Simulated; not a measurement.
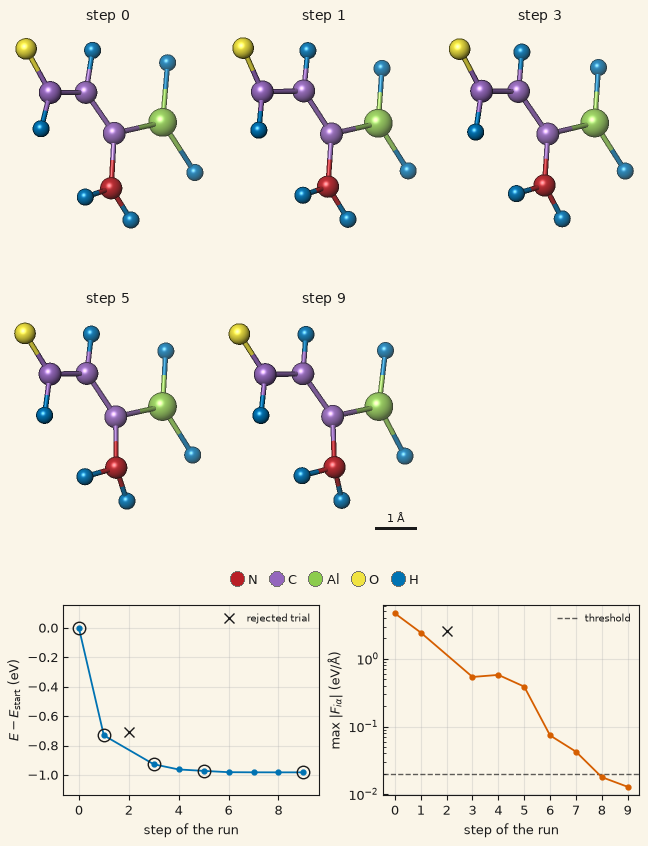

Frames of a relaxation of C₃H₆AlNO, marked on the history of the run. A ball-and-stick model, seen from a free direction.

The run prepares the start of a later molecular dynamics calculation, from a guessed geometry.

The calculation used RKS r2SCANh/STO-3G.

Input file:
```yaml
crystal:
  periodic: [false, false, false]
  atoms:
    - { symbol: "N", position_ang: [0.7623, -0.3076, -1.3465] }
    - { symbol: C, position_ang: [0.2091, -0.2833, -0.0159] }
    - { symbol: Al, position_ang: [0.8344, -1.7018, 1.1876] }
    - { symbol: C, position_ang: [-0.5982, 0.6247, 0.4525] }
    - { symbol: C, position_ang: [-1.2443, 1.7154, -0.342] }
    - { symbol: O, position_ang: [-2.0699, 2.5177, 0.221] }
    - { symbol: H, position_ang: [0.4555, 0.4467, -2.0636] }
    - { symbol: H, position_ang: [1.4399, -0.9691, -1.6717] }
    - { symbol: H, position_ang: [0.345, -1.7516, 2.7498] }
    - { symbol: H, position_ang: [1.9216, -2.7802, 0.6957] }
    - { symbol: H, position_ang: [-1.01, 0.5289, 1.5071] }
    - { symbol: H, position_ang: [-0.9685, 1.905, -1.34] }
basis:
  gaussian: { orbitals: STO-3G }
hamiltonian:
  xc: r2scanh
relax:
  f_tol: 0.02
  max_steps: 40
scf:
  lower_state_search: "off"
output:
  orbitals: {}
```

Run as
```bash
dft run input.yaml --threads 1 --pin off --max-ram 2048MiB --backend cpu --events-out ev --progress --plain --runs-dir out
```

Question: Describe the path.

Answer: N1 moves most after the best rigid fit: 0.24 Å. By element the largest moves are N 0.24 Å, H 0.19 Å, O 0.09 Å, C 0.07 Å, Al 0.04 Å. Near-neighbour distances that change, for instance: Al3–H9 1.638 → 1.494 Å, Al3–H10 1.608 → 1.498 Å, C5–H12 1.053 → 1.127 Å, C2–C4 1.302 → 1.372 Å. Bond angles that change, for instance: C2–N1–H8 124.8° → 114.4°, C4–C5–H12 121.4° → 114.6°, H9–Al3–H10 118.2° → 124.2°. The energy falls by 0.983 eV in 8 accepted moves (9 points after the start). Largest force component: 4.7 eV/Å at the start, 0.013 eV/Å at the end. The line search rejected the trial step at point 2 of the run, counted from 0. Cost: 19 s on 1 thread of Intel(R) Xeon(R) 6975P-C (Granite Rapids), with other jobs on the host, peak memory 0.16 GiB. From step 0 to 1: H9 moves most (0.20 Å), energy −0.731 eV. From step 1 to 3: C5 moves most (0.10 Å), energy −0.196 eV. From step 3 to 5: N1 moves most (0.11 Å), energy −0.045 eV. From step 5 to 9: H10 moves most (0.12 Å), energy −0.010 eV.

Limits of the set-up: STO-3G is a minimal basis, so the numbers are rough.
